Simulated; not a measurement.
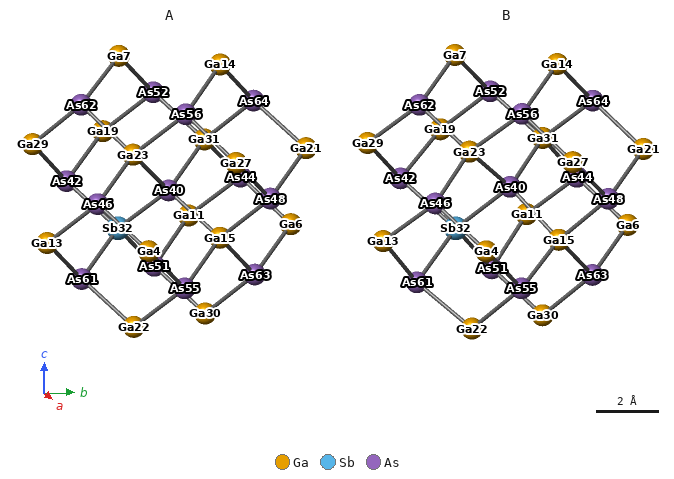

Two geometries of a defect cell of composition Ga31SbAs32 (cell charge +2), drawn at one scale. One is the start of a relaxation, the other its converged end. The picture is a ball-and-stick view of the atoms within 5.0 Å of the atom that moves most (axes of the cell of the calculation (origin shifted)), seen slightly off an axis.

Method: DFT, PBEsol, PAW, plane waves. (plane-wave cutoff 420 eV; k-point mesh 1 × 1 × 1; mesh shifted by (0.25, 0.25, 0.25); no spin polarisation; atoms relaxed in a fixed cell; force threshold 0.03 eV/Å; at most 80 steps)

**Which of the two is the end point?**

Structure B is the relaxed one. The atom that moves furthest is As40 (0.21 Å along [1 1 1]). By element the largest moves are As 0.21 Å, Ga 0.13 Å, Sb 0.05 Å. The cell doesn't change. Some distances before and after: Sb32–As42 2.435 → 2.618 Å, Sb32–As51 2.437 → 2.619 Å, Sb32–As40 2.446 → 2.617 Å, Sb32–As61 2.478 → 2.618 Å. Bond angles that change, for instance: As40–Ga31–As64 109.0° → 103.2°, Ga15–As40–Sb32 110.4° → 105.2°, As40–Ga23–As56 108.3° → 103.2°. After 3 geometry steps the energy has fallen by 1.208 eV per cell of the calculation. Largest force component: 1.6 eV/Å at the start, 0.024 eV/Å at the end.

Limits of the set-up: the cell is charged, on a uniform background, and energies carry no finite-size correction.

The PBEsol relaxation behind this (64 atoms in its input) took 4.7 s of wall time on one NVIDIA GB200 GPU, with 8 threads of Arm Neoverse V2. Launch command: `dft run in.yaml --threads 8 --pin off --max-ram 118750MiB --runs-dir r --events-out ev --progress --plain --backend cuda --devices 0, --max-vram 170GiB`. The host was shared with other jobs. The program was a development build.
